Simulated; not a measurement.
```tsv
atom	x (Å)	y (Å)	z (Å)
B	-2.1814	-0.0598	1.6668
N	-1.8520	-0.6709	0.5469
N	-2.7851	0.4563	2.7185
H	-0.9403	-0.7465	0.1252
H	-2.3763	0.9897	3.4690
```

Geometry: PBE0-D4/def2-TZVP.

These are results of an electronic-structure code, isolated molecule in a Gaussian basis; Kohn-Sham density functional theory, functional PBE0, not measurements.

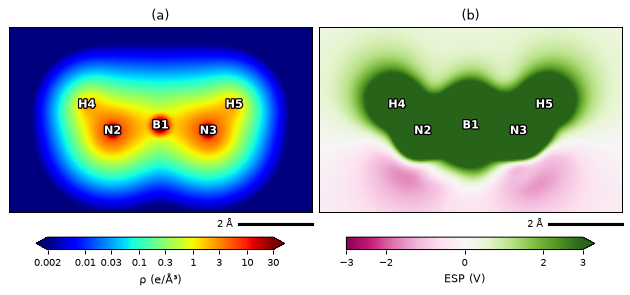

BH₂N₂ (SMILES [NH]B=N) (doublet). (a) electron density; (b) electrostatic potential on the molecular plane.

Q: What do the fields say about this system?

A:
- The section cuts through B, N and H sites.
- B–N (1.32 Å): the density is about 2.3 e/Å³ at the midpoint.
- N–H (1.01 Å): the density is about 2.9 e/Å³ at the midpoint.
- Outside the dense part of the molecule the potential is most negative (−1.6 V) near N2 and N3.

The run behind this (5 atoms in its input) took 3.3 s on 2 threads of Arm Neoverse V2. The host was shared with other jobs. The program was a development build.
